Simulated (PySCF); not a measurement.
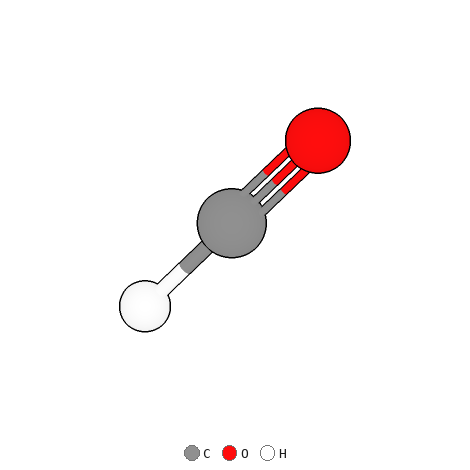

A ball-and-stick model of a molecule. Double and triple bonds are drawn as two and three sticks.

State: charge +1, singlet. The geometry was computed by an optimisation with GFN2-xTB. No frequency run is at hand to confirm it as a minimum.

Give the formula.

Answer. CHO⁺, 3 atoms: 1 carbon, 1 hydrogen and 1 oxygen.

Write the SMILES.

Answer. C#[O+]

Count the bonded pairs by element.

Answer. 1 C–O, 1 C–H.

What is the point group of this geometry?

Answer. C∞v.

More results for the same structure follow; atom numbers are the same in all pictures, views and colours differ.

NMR shielding

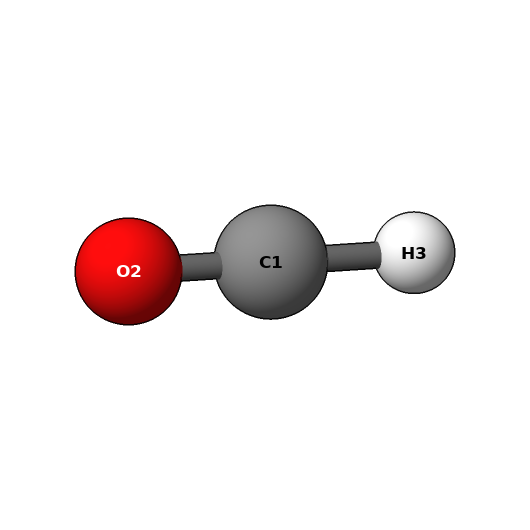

No frequency run is at hand to confirm it as a minimum. Properties computed with GIAO PBE0/pcSseg-1 NMR shielding, non-relativistic, gas phase (PySCF 2.14.0). Principal shieldings σ11 ≤ σ22 ≤ σ33, span Ω = σ33 − σ11, skew κ = 3(σiso − σ22)/Ω.

Give the shielding tensors of the C atoms.

| atom | σ11 | σ22 | σ33 | σiso | Ω | κ |
| --- | --- | --- | --- | --- | --- | --- |
| C1 | −67.1 | −67.1 | 272.3 | 46.0 | 339.4 | 1.00 |

Shieldings and span in ppm.

Bond orders

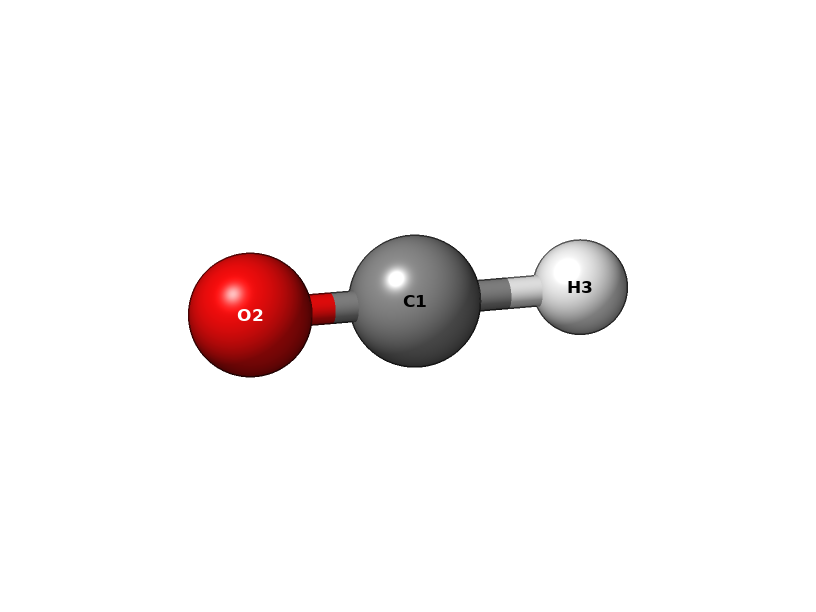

Every bond is drawn as one stick. No frequency run is at hand to confirm it as a minimum. Level of theory: PBE0/pcSseg-1 (PySCF 2.14.0).

List the Mayer bond orders of C1–O2, C1–H3.

```csv
bond,Mayer order,length (Å)
C1–O2,2.65,1.091
C1–H3,0.86,1.098
```

Electronic properties

No frequency run is at hand to confirm it as a minimum. Method: PBE0/def2-SVPD, gas phase (PySCF 2.14.0). Excitations: vertical, linear response.

Estimate the mean static polarisability.

Answer. 9.4 bohr³.

Estimate the LUMO energy (Kohn–Sham orbital).

Answer. −10.08 eV.

Give the lowest vertical singlet excitation at this level.

Answer. 9.82 eV.

What is the HOMO energy (Kohn–Sham orbital)?

Answer. −23.13 eV.

Wall-clock times with 3 atoms in the input: TDDFT PBE0/def2-SVPD, 1.6 s; PBE0/pcSseg-1 NMR shielding, 3.5 s. They ran on one thread of Arm Neoverse N1. Each time covers all that its run computed. The hosts were shared with other jobs, which can slow a run.
